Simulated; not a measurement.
**Molecular dynamics, with input and output: Si3H10O (part 1 of 3)**

The run: molecular dynamics of Si3H10O. Method and program: RKS PBE/def2-SVP.

It belongs to a series of runs on one base structure; here: dynamics from the highest image of the converged band. Figures and captions count atoms from 1; the log counts them from 0 in places.

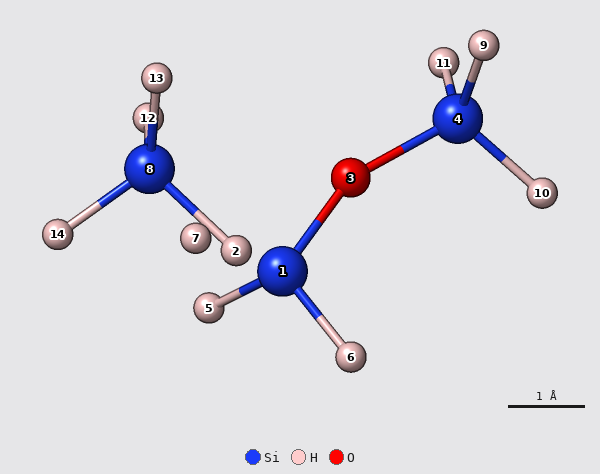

Fig. 1: The input geometry (ball-and-stick view, seen at a tilt; atoms are numbered from 1 in the order of the input). Bond lengths as drawn: H–Si 1.50 to 1.62 Å and O–Si 1.67 Å.

Key numbers

```tsv
quantity	value
outcome	finished
mean temperature over the second half	1601 K
trajectory	200 steps, 100 fs
ensemble	nve
temperature in the input	100.0 K
time step	0.5 fs
potential energy (last step)	−25818.9548 eV
mean-field energy (last step)	−25818.9548 eV
largest force (length of the vector) (last step)	3.020 eV/Å
hardware	2 threads of Arm Neoverse V2, 24 GiB of memory available, shared host
wall time	6.4 min (CPU time 13 min)
peak memory	0.15 GiB
```

So short a trajectory is not equilibrated.

Input
```yaml
crystal:
  periodic: [false, false, false]
  atoms:
    - { symbol: Si, position_ang: [-0.769713, 0.811945, 0.328864] }
    - { symbol: H, position_ang: [0.775131, 1.613301, -0.47954] }
    - { symbol: O, position_ang: [-0.585477, -0.785344, 0.773112] }
    - { symbol: Si, position_ang: [-0.247182, -2.021018, 1.844073] }
    - { symbol: H, position_ang: [-2.11175, 0.999394, -0.328526] }
    - { symbol: H, position_ang: [-0.676854, 1.699903, 1.554842] }
    - { symbol: H, position_ang: [1.614928, 2.118281, -1.117248] }
    - { symbol: Si, position_ang: [0.671955, 0.874843, -1.919461] }
    - { symbol: H, position_ang: [1.201962, -2.407927, 1.73238] }
    - { symbol: H, position_ang: [-0.532979, -1.585513, 3.257065] }
    - { symbol: H, position_ang: [-1.105898, -3.203247, 1.499104] }
    - { symbol: H, position_ang: [-0.266398, -0.348023, -2.070567] }
    - { symbol: H, position_ang: [2.001433, 0.277891, -2.331834] }
    - { symbol: H, position_ang: [0.03084, 1.955612, -2.742364] }
basis:
  gaussian: { orbitals: def2-SVP }
hamiltonian:
  xc: pbe
md:
  timestep: 0.5
  n_steps: 200
  ensemble: nve
  temperature: 100.0
  initial_velocities: maxwell_boltzmann
  seed: 7242
```

Launch command:
```bash
dft run input.yaml --threads 2 --pin off --max-ram 3072MiB --backend cpu --events-out ev --progress --plain --runs-dir out
```

What the program printed
```
Engine: dft, aarch64-unknown-linux-gnu
Functional definition: PBE
  parameter kappa = 0.804
  parameter beta = 0.06672455060314922
  exchange = pbe_x(kappa = kappa, mu = beta*pi^2/3)
  correlation = pbe_c(beta = beta)
1311 factors; their error is unknown
mean field evaluation 1: about -25810.8554 eV, gradient 5.4e1 eV
mean field evaluation 2: about -25780.4976 eV, gradient 1.3e2 eV
mean field evaluation 4: about -25816.2549 eV, gradient 7.5e0 eV
mean field evaluation 8: about -25816.3954 eV, gradient 1.8e-1 eV
mean field evaluation 16: about -25816.3955 eV, gradient 2.1e-5 eV
mean field -25816.39550373 eV, -948.7350357807 hartree, gradient 2.1e-5 eV, S^2 0.000000; 0 other end points of the search recorded, 0 dependent functions left out
the calculation of the forces begins
reference -25816.39555192 eV, -948.7350375515 hartree; 30, 30 occupied and 88, 88 virtual orbitals, 1311 factors
md step     0: t =     0.00 fs  T =   100.0 K  F+E_penalty+E_count = -25816.39550373 eV  E_kin = 0.155112 eV  conserved = -25816.24039173 eV  (27 SCF iters)
these checks for a lower state are left out or cut short: starts, cluster_reference, orbital_swaps, neighbouring_geometries, increment
1311 factors; their error is unknown
mean field -25816.39283184 eV, -948.7349375905 hartree, gradient 1.4e-5 eV, S^2 0.000000; 0 other end points of the search recorded, 0 dependent functions left out
the calculation of the forces begins
reference -25816.39287998 eV, -948.7349393598 hartree; 30, 30 occupied and 88, 88 virtual orbitals, 1311 factors
md step     1: t =     0.50 fs  T =    98.3 K  F+E_penalty+E_count = -25816.39283184 eV  E_kin = 0.152458 eV  conserved = -25816.24037390 eV  (31 SCF iters)
[... from here on the SCF iterations and repeated set-up lines of each step are left out, up to the last step ...]
md step     2: t =     1.00 fs  T =    93.2 K  F+E_penalty+E_count = -25816.38480314 eV  E_kin = 0.144492 eV  conserved = -25816.24031095 eV  (31 SCF iters)
md step     3: t =     1.50 fs  T =    85.3 K  F+E_penalty+E_count = -25816.37244547 eV  E_kin = 0.132236 eV  conserved = -25816.24020934 eV  (30 SCF iters)
md step     4: t =     2.00 fs  T =    75.6 K  F+E_penalty+E_count = -25816.35739142 eV  E_kin = 0.117308 eV  conserved = -25816.24008352 eV  (31 SCF iters)
md step     5: t =     2.50 fs  T =    65.6 K  F+E_penalty+E_count = -25816.34164201 eV  E_kin = 0.101688 eV  conserved = -25816.23995386 eV  (31 SCF iters)
md step     6: t =     3.00 fs  T =    56.4 K  F+E_penalty+E_count = -25816.32725212 eV  E_kin = 0.087410 eV  conserved = -25816.23984178 eV  (23 SCF iters)
md step     7: t =     3.50 fs  T =    49.1 K  F+E_penalty+E_count = -25816.31599517 eV  E_kin = 0.076229 eV  conserved = -25816.23976586 eV  (23 SCF iters)
md step     8: t =     4.00 fs  T =    44.7 K  F+E_penalty+E_count = -25816.30907321 eV  E_kin = 0.069336 eV  conserved = -25816.23973756 eV  (23 SCF iters)
md step     9: t =     4.50 fs  T =    43.3 K  F+E_penalty+E_count = -25816.30693677 eV  E_kin = 0.067178 eV  conserved = -25816.23975885 eV  (23 SCF iters)
md step    10: t =     5.00 fs  T =    44.8 K  F+E_penalty+E_count = -25816.30925410 eV  E_kin = 0.069432 eV  conserved = -25816.23982174 eV  (23 SCF iters)
md step    11: t =     5.50 fs  T =    48.4 K  F+E_penalty+E_count = -25816.31503379 eV  E_kin = 0.075123 eV  conserved = -25816.23991068 eV  (23 SCF iters)
md step    12: t =     6.00 fs  T =    53.4 K  F+E_penalty+E_count = -25816.32286644 eV  E_kin = 0.082860 eV  conserved = -25816.24000649 eV  (31 SCF iters)
md step    13: t =     6.50 fs  T =    58.8 K  F+E_penalty+E_count = -25816.33122568 eV  E_kin = 0.091135 eV  conserved = -25816.24009046 eV  (31 SCF iters)
md step    14: t =     7.00 fs  T =    63.6 K  F+E_penalty+E_count = -25816.33876401 eV  E_kin = 0.098616 eV  conserved = -25816.24014766 eV  (31 SCF iters)
md step    15: t =     7.50 fs  T =    67.3 K  F+E_penalty+E_count = -25816.34455015 eV  E_kin = 0.104381 eV  conserved = -25816.24016885 eV  (30 SCF iters)
md step    16: t =     8.00 fs  T =    69.7 K  F+E_penalty+E_count = -25816.34822013 eV  E_kin = 0.108068 eV  conserved = -25816.24015246 eV  (30 SCF iters)
md step    17: t =     8.50 fs  T =    70.9 K  F+E_penalty+E_count = -25816.35002742 eV  E_kin = 0.109929 eV  conserved = -25816.24009808 eV  (31 SCF iters)
md step    18: t =     9.00 fs  T =    71.4 K  F+E_penalty+E_count = -25816.35082457 eV  E_kin = 0.110812 eV  conserved = -25816.24001236 eV  (31 SCF iters)
md step    19: t =     9.50 fs  T =    72.3 K  F+E_penalty+E_count = -25816.35197352 eV  E_kin = 0.112070 eV  conserved = -25816.23990305 eV  (27 SCF iters)
md step    20: t =    10.00 fs  T =    74.4 K  F+E_penalty+E_count = -25816.35522565 eV  E_kin = 0.115446 eV  conserved = -25816.23977948 eV  (30 SCF iters)
md step    21: t =    10.50 fs  T =    79.3 K  F+E_penalty+E_count = -25816.36257993 eV  E_kin = 0.122929 eV  conserved = -25816.23965055 eV  (30 SCF iters)
md step    22: t =    11.00 fs  T =    88.1 K  F+E_penalty+E_count = -25816.37613567 eV  E_kin = 0.136610 eV  conserved = -25816.23952551 eV  (30 SCF iters)
md step    23: t =    11.50 fs  T =   102.2 K  F+E_penalty+E_count = -25816.39794203 eV  E_kin = 0.158525 eV  conserved = -25816.23941659 eV  (29 SCF iters)
md step    24: t =    12.00 fs  T =   122.8 K  F+E_penalty+E_count = -25816.42983211 eV  E_kin = 0.190497 eV  conserved = -25816.23933521 eV  (30 SCF iters)
md step    25: t =    12.50 fs  T =   150.8 K  F+E_penalty+E_count = -25816.47324509 eV  E_kin = 0.233948 eV  conserved = -25816.23929733 eV  (29 SCF iters)
md step    26: t =    13.00 fs  T =   186.8 K  F+E_penalty+E_count = -25816.52900257 eV  E_kin = 0.289678 eV  conserved = -25816.23932460 eV  (29 SCF iters)
md step    27: t =    13.50 fs  T =   230.5 K  F+E_penalty+E_count = -25816.59701400 eV  E_kin = 0.357568 eV  conserved = -25816.23944555 eV  (29 SCF iters)
md step    28: t =    14.00 fs  T =   281.2 K  F+E_penalty+E_count = -25816.67588517 eV  E_kin = 0.436187 eV  conserved = -25816.23969816 eV  (29 SCF iters)
md step    29: t =    14.50 fs  T =   336.7 K  F+E_penalty+E_count = -25816.76242011 eV  E_kin = 0.522298 eV  conserved = -25816.24012224 eV  (29 SCF iters)
md step    30: t =    15.00 fs  T =   393.5 K  F+E_penalty+E_count = -25816.85110392 eV  E_kin = 0.610359 eV  conserved = -25816.24074449 eV  (29 SCF iters)
md step    31: t =    15.50 fs  T =   446.3 K  F+E_penalty+E_count = -25816.93381019 eV  E_kin = 0.692258 eV  conserved = -25816.24155248 eV  (29 SCF iters)
md step    32: t =    16.00 fs  T =   488.5 K  F+E_penalty+E_count = -25817.00018570 eV  E_kin = 0.757751 eV  conserved = -25816.24243427 eV  (29 SCF iters)
md step    33: t =    16.50 fs  T =   513.4 K  F+E_penalty+E_count = -25817.03942523 eV  E_kin = 0.796274 eV  conserved = -25816.24315121 eV  (28 SCF iters)
md step    34: t =    17.00 fs  T =   516.1 K  F+E_penalty+E_count = -25817.04388980 eV  E_kin = 0.800536 eV  conserved = -25816.24335351 eV  (28 SCF iters)
md step    35: t =    17.50 fs  T =   497.4 K  F+E_penalty+E_count = -25817.01419225 eV  E_kin = 0.771482 eV  conserved = -25816.24270988 eV  (27 SCF iters)
md step    36: t =    18.00 fs  T =   465.8 K  F+E_penalty+E_count = -25816.96364630 eV  E_kin = 0.722462 eV  conserved = -25816.24118419 eV  (27 SCF iters)
md step    37: t =    18.50 fs  T =   437.7 K  F+E_penalty+E_count = -25816.91814416 eV  E_kin = 0.678875 eV  conserved = -25816.23926913 eV  (27 SCF iters)
md step    38: t =    19.00 fs  T =   432.2 K  F+E_penalty+E_count = -25816.90829433 eV  E_kin = 0.670404 eV  conserved = -25816.23788987 eV  (26 SCF iters)
md step    39: t =    19.50 fs  T =   462.8 K  F+E_penalty+E_count = -25816.95563545 eV  E_kin = 0.717798 eV  conserved = -25816.23783729 eV  (27 SCF iters)
md step    40: t =    20.00 fs  T =   530.0 K  F+E_penalty+E_count = -25817.06118853 eV  E_kin = 0.822048 eV  conserved = -25816.23914009 eV  (27 SCF iters)
md step    41: t =    20.50 fs  T =   621.5 K  F+E_penalty+E_count = -25817.20504679 eV  E_kin = 0.963996 eV  conserved = -25816.24105099 eV  (27 SCF iters)
md step    42: t =    21.00 fs  T =   718.6 K  F+E_penalty+E_count = -25817.35722597 eV  E_kin = 1.114569 eV  conserved = -25816.24265655 eV  (27 SCF iters)
md step    43: t =    21.50 fs  T =   804.5 K  F+E_penalty+E_count = -25817.49130966 eV  E_kin = 1.247857 eV  conserved = -25816.24345308 eV  (27 SCF iters)
md step    44: t =    22.00 fs  T =   869.7 K  F+E_penalty+E_count = -25817.59249659 eV  E_kin = 1.349037 eV  conserved = -25816.24346000 eV  (27 SCF iters)
md step    45: t =    22.50 fs  T =   912.3 K  F+E_penalty+E_count = -25817.65802551 eV  E_kin = 1.415044 eV  conserved = -25816.24298185 eV  (27 SCF iters)
md step    46: t =    23.00 fs  T =   935.3 K  F+E_penalty+E_count = -25817.69309425 eV  E_kin = 1.450757 eV  conserved = -25816.24233746 eV  (27 SCF iters)
md step    47: t =    23.50 fs  T =   944.1 K  F+E_penalty+E_count = -25817.70617571 eV  E_kin = 1.464446 eV  conserved = -25816.24173008 eV  (27 SCF iters)
md step    48: t =    24.00 fs  T =   944.2 K  F+E_penalty+E_count = -25817.70582071 eV  E_kin = 1.464582 eV  conserved = -25816.24123826 eV  (27 SCF iters)
md step    49: t =    24.50 fs  T =   940.2 K  F+E_penalty+E_count = -25817.69925157 eV  E_kin = 1.458389 eV  conserved = -25816.24086252 eV  (27 SCF iters)
md step    50: t =    25.00 fs  T =   935.8 K  F+E_penalty+E_count = -25817.69217102 eV  E_kin = 1.451600 eV  conserved = -25816.24057148 eV  (28 SCF iters)
md step    51: t =    25.50 fs  T =   934.0 K  F+E_penalty+E_count = -25817.68909308 eV  E_kin = 1.448756 eV  conserved = -25816.24033671 eV  (28 SCF iters)
md step    52: t =    26.00 fs  T =   937.1 K  F+E_penalty+E_count = -25817.69369879 eV  E_kin = 1.453555 eV  conserved = -25816.24014367 eV  (28 SCF iters)
md step    53: t =    26.50 fs  T =   947.1 K  F+E_penalty+E_count = -25817.70900874 eV  E_kin = 1.469015 eV  conserved = -25816.23999358 eV  (28 SCF iters)
md step    54: t =    27.00 fs  T =   965.4 K  F+E_penalty+E_count = -25817.73733819 eV  E_kin = 1.497439 eV  conserved = -25816.23989928 eV  (28 SCF iters)
md step    55: t =    27.50 fs  T =   993.0 K  F+E_penalty+E_count = -25817.78009675 eV  E_kin = 1.540218 eV  conserved = -25816.23987835 eV  (28 SCF iters)
md step    56: t =    28.00 fs  T =  1030.0 K  F+E_penalty+E_count = -25817.83752280 eV  E_kin = 1.597576 eV  conserved = -25816.23994667 eV  (28 SCF iters)
md step    57: t =    28.50 fs  T =  1075.6 K  F+E_penalty+E_count = -25817.90843530 eV  E_kin = 1.668320 eV  conserved = -25816.24011528 eV  (26 SCF iters)
md step    58: t =    29.00 fs  T =  1128.0 K  F+E_penalty+E_count = -25817.99006475 eV  E_kin = 1.749676 eV  conserved = -25816.24038836 eV  (28 SCF iters)
md step    59: t =    29.50 fs  T =  1184.5 K  F+E_penalty+E_count = -25818.07800890 eV  E_kin = 1.837249 eV  conserved = -25816.24075951 eV  (27 SCF iters)
md step    60: t =    30.00 fs  T =  1241.1 K  F+E_penalty+E_count = -25818.16637235 eV  E_kin = 1.925169 eV  conserved = -25816.24120288 eV  (27 SCF iters)
md step    61: t =    30.50 fs  T =  1293.6 K  F+E_penalty+E_count = -25818.24820685 eV  E_kin = 2.006542 eV  conserved = -25816.24166465 eV  (27 SCF iters)
md step    62: t =    31.00 fs  T =  1337.3 K  F+E_penalty+E_count = -25818.31636859 eV  E_kin = 2.074306 eV  conserved = -25816.24206257 eV  (28 SCF iters)
md step    63: t =    31.50 fs  T =  1368.4 K  F+E_penalty+E_count = -25818.36479199 eV  E_kin = 2.122498 eV  conserved = -25816.24229437 eV  (28 SCF iters)
md step    64: t =    32.00 fs  T =  1384.7 K  F+E_penalty+E_count = -25818.39004028 eV  E_kin = 2.147783 eV  conserved = -25816.24225765 eV  (28 SCF iters)
md step    65: t =    32.50 fs  T =  1386.7 K  F+E_penalty+E_count = -25818.39279774 eV  E_kin = 2.150899 eV  conserved = -25816.24189851 eV  (28 SCF iters)
md step    66: t =    33.00 fs  T =  1377.9 K  F+E_penalty+E_count = -25818.37858623 eV  E_kin = 2.137316 eV  conserved = -25816.24127028 eV  (28 SCF iters)
md step    67: t =    33.50 fs  T =  1364.4 K  F+E_penalty+E_count = -25818.35690729 eV  E_kin = 2.116359 eV  conserved = -25816.24054780 eV  (28 SCF iters)
md step    68: t =    34.00 fs  T =  1353.0 K  F+E_penalty+E_count = -25818.33864580 eV  E_kin = 2.098679 eV  conserved = -25816.23996697 eV  (28 SCF iters)
md step    69: t =    34.50 fs  T =  1349.3 K  F+E_penalty+E_count = -25818.33259676 eV  E_kin = 2.092881 eV  conserved = -25816.23971624 eV  (28 SCF iters)
md step    70: t =    35.00 fs  T =  1355.7 K  F+E_penalty+E_count = -25818.34272907 eV  E_kin = 2.102901 eV  conserved = -25816.23982771 eV  (28 SCF iters)
md step    71: t =    35.50 fs  T =  1371.6 K  F+E_penalty+E_count = -25818.36764159 eV  E_kin = 2.127463 eV  conserved = -25816.24017844 eV  (28 SCF iters)
md step    72: t =    36.00 fs  T =  1393.6 K  F+E_penalty+E_count = -25818.40226744 eV  E_kin = 2.161684 eV  conserved = -25816.24058320 eV  (28 SCF iters)
md step    73: t =    36.50 fs  T =  1418.1 K  F+E_penalty+E_count = -25818.44051868 eV  E_kin = 2.199610 eV  conserved = -25816.24090900 eV  (28 SCF iters)
md step    74: t =    37.00 fs  T =  1441.6 K  F+E_penalty+E_count = -25818.47726854 eV  E_kin = 2.236149 eV  conserved = -25816.24111917 eV  (28 SCF iters)
md step    75: t =    37.50 fs  T =  1462.0 K  F+E_penalty+E_count = -25818.50897097 eV  E_kin = 2.267721 eV  conserved = -25816.24124947 eV  (28 SCF iters)
md step    76: t =    38.00 fs  T =  1477.6 K  F+E_penalty+E_count = -25818.53326616 eV  E_kin = 2.291925 eV  conserved = -25816.24134084 eV  (27 SCF iters)
md step    77: t =    38.50 fs  T =  1487.3 K  F+E_penalty+E_count = -25818.54843590 eV  E_kin = 2.307031 eV  conserved = -25816.24140525 eV  (28 SCF iters)
md step    78: t =    39.00 fs  T =  1490.4 K  F+E_penalty+E_count = -25818.55326958 eV  E_kin = 2.311851 eV  conserved = -25816.24141883 eV  (28 SCF iters)
md step    79: t =    39.50 fs  T =  1486.7 K  F+E_penalty+E_count = -25818.54740075 eV  E_kin = 2.306048 eV  conserved = -25816.24135261 eV  (29 SCF iters)
md step    80: t =    40.00 fs  T =  1476.7 K  F+E_penalty+E_count = -25818.53175147 eV  E_kin = 2.290562 eV  conserved = -25816.24118933 eV  (29 SCF iters)
md step    81: t =    40.50 fs  T =  1462.0 K  F+E_penalty+E_count = -25818.50875565 eV  E_kin = 2.267814 eV  conserved = -25816.24094150 eV  (29 SCF iters)
md step    82: t =    41.00 fs  T =  1445.1 K  F+E_penalty+E_count = -25818.48217520 eV  E_kin = 2.241532 eV  conserved = -25816.24064327 eV  (29 SCF iters)
md step    83: t =    41.50 fs  T =  1428.8 K  F+E_penalty+E_count = -25818.45658621 eV  E_kin = 2.216248 eV  conserved = -25816.24033830 eV  (29 SCF iters)
md step    84: t =    42.00 fs  T =  1416.2 K  F+E_penalty+E_count = -25818.43670335 eV  E_kin = 2.196635 eV  conserved = -25816.24006869 eV  (30 SCF iters)
```
